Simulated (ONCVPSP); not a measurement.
Pseudopotential generation for Pm

- system: promethium (Pm, Z = 61), core [Kr], reference valence 4d10 4f4 5s2 5p6 5d1 6s2, valence charge 25.
- method: ONCV potential, PBE, scalar-relativistic, made with ONCVPSP 4.0.1

**Input**
```
# ATOM AND REFERENCE CONFIGURATION
# atsym  z   nc   nv     iexc    psfile
  Pm 61.00    8    6        4      upf
#
#   n    l    f
    1    0    2.00
    2    0    2.00
    2    1    6.00
    3    0    2.00
    3    1    6.00
    3    2   10.00
    4    0    2.00
    4    1    6.00
    4    2   10.00
    4    3    4.00
    5    0    2.00
    5    1    6.00
    5    2    1.00
    6    0    2.00
#
# PSEUDOPOTENTIAL AND OPTIMIZATION
# lmax
    3
#
#   l,   rc,      ep,       ncon, nbas, qcut
    0    1.90    0.00    3    6    8.40
    1    1.60    0.00    4    8    4.90
    2    0.90    0.00    4    9   15.90
    3    1.30    0.00    4    9   11.40
#
# LOCAL POTENTIAL
# lloc, lpopt,  rc(5),   dvloc0
    4    5    0.65    0.00
#
# VANDERBILT-KLEINMAN-BYLANDER PROJECTORs
# l, nproj, debl
    0    2    1.30
    1    3    1.20
    2    2    0.40
    3    2    0.60
#
# MODEL CORE CHARGE
# icmod, fcfact, rcfact
    1    0.20    0.00
#
# LOG DERIVATIVE ANALYSIS
# epsh1, epsh2, depsh
   -6.00    5.00    0.04
#
# OUTPUT GRID
# rlmax, drl
    6.00    0.01
#
# TEST CONFIGURATIONS
# ncnf
    4
# nvcnf
#   n    l    f
    6
    4    2   10.00
    4    3    5.00
    5    0    2.00
    5    1    6.00
    5    2    0.00
    6    0    2.00
#
    6
    4    2   10.00
    4    3    5.00
    5    0    2.00
    5    1    6.00
    5    2    0.00
    6    0    1.00
#
    6
    4    2   10.00
    4    3    5.00
    5    0    2.00
    5    1    6.00
    5    2    0.00
    6    0    0.00
#
    6
    4    2   10.00
    4    3    5.00
    5    0    2.00
    5    1    6.00
    5    2    0.50
    6    0    1.50
#
```

Hardware: 1 CPU thread, shared host.

Launched with:
```bash
oncvpsp.x < Pm.dat > Pm.out
```

**Log (extracts)**
```
ONCVPSP  (Optimized Norm-Conservinng Vanderbilt PSeudopotential)
scalar-relativistic version 4.0.1

#   n    l    f        energy (Ha)
    1    0    2.00    -1.6548429E+03
    2    0    2.00    -2.6926110E+02
    2    1    6.00    -2.4046669E+02
    3    0    2.00    -5.8938365E+01
    3    1    6.00    -4.9898734E+01
    3    2   10.00    -3.7512869E+01
    4    0    2.00    -1.1921516E+01
    4    1    6.00    -8.9499280E+00
    4    2   10.00    -4.7519594E+00
    4    3    4.00    -2.7485249E-01
    5    0    2.00    -1.6615382E+00
    5    1    6.00    -9.3142581E-01
    5    2    1.00    -1.0424998E-01
    6    0    2.00    -1.4448469E-01

Reference configufation results
  iterations    28
  all-electron total energy (Ha)   -1.00204763D+04

Begin loop to  construct optimized pseudo wave functions
and semi-local pseudopoentials for all angular momenta

Calculating optimized projector #   1

 for l=   0

    Fraction of norm inside rc  0.857516
    Optimizing pswf for qcut=   8.40 a_B^-1,  ecut=  35.27 Ha
    Residual kinetic energy error=  6.43D-08 Ha
 ERROR pspot:  first pseudo wave function has node,          program will stop
 ERROR pspot: try changing psp parameters for this l
```

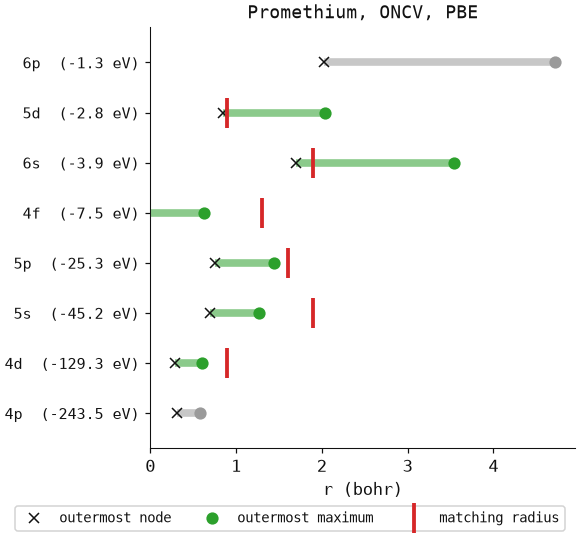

*Outer shells of the all-electron reference atom: each bar runs from the outermost node (or the nucleus) to the outermost maximum of u(r); the tick is the radius chosen for the pseudo-wave. Shells without a tick have no pseudo-wave of their own. Levels, nodes and maxima are from ld1.x, scalar-relativistic.*

- Radii against the shells: 4d: 0.90 bohr, outside the maximum; 5s: 1.90 bohr, outside the maximum; 5p: 1.60 bohr, outside the maximum; 4f: 1.30 bohr, outside the maximum; 6s: 1.90 bohr, between node and maximum; 5d: 0.90 bohr, between node and maximum.

**Outcome**

- outcome: ended with an error

**What went wrong**

The generator stopped with the message “ERROR pspot: first pseudo wave function has node, program will stop”. In words: the optimised pseudo-wave of the first projector has a node, so the radial equation cannot be inverted for a potential. It was at work on the s channel when it stopped.

Cost: the ONCVPSP run behind this lasted 0.28 s of wall time on one thread (processor not recorded).
